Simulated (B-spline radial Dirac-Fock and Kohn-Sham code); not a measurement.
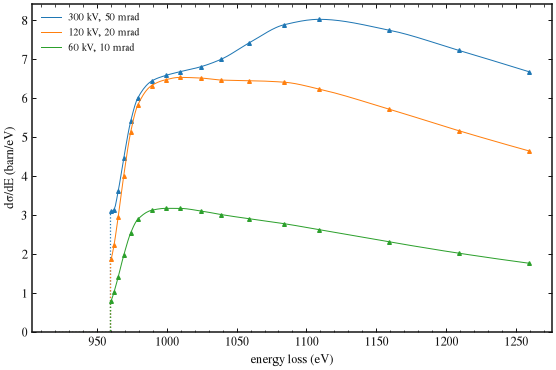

Energy-differential cross section of an inner-shell edge in electron energy loss, for the beam voltage and collection angle in the key. Species: neutral Es, N5 (4d5/2) edge at 959.2 eV (a computed orbital energy). The calculation used the first Born approximation on oscillator strengths in a Dirac–Hartree–Slater potential with a Latter tail, continuum alone (no white lines or fine structure) (a B-spline radial code).

> What shape has the edge at 300 kV, 50 mrad?

A delayed maximum about 150 eV above the edge; the outgoing f wave must pass a centrifugal barrier.

> What partial cross section goes with a 100 eV window at 300 kV, 50 mrad?

632 barn.
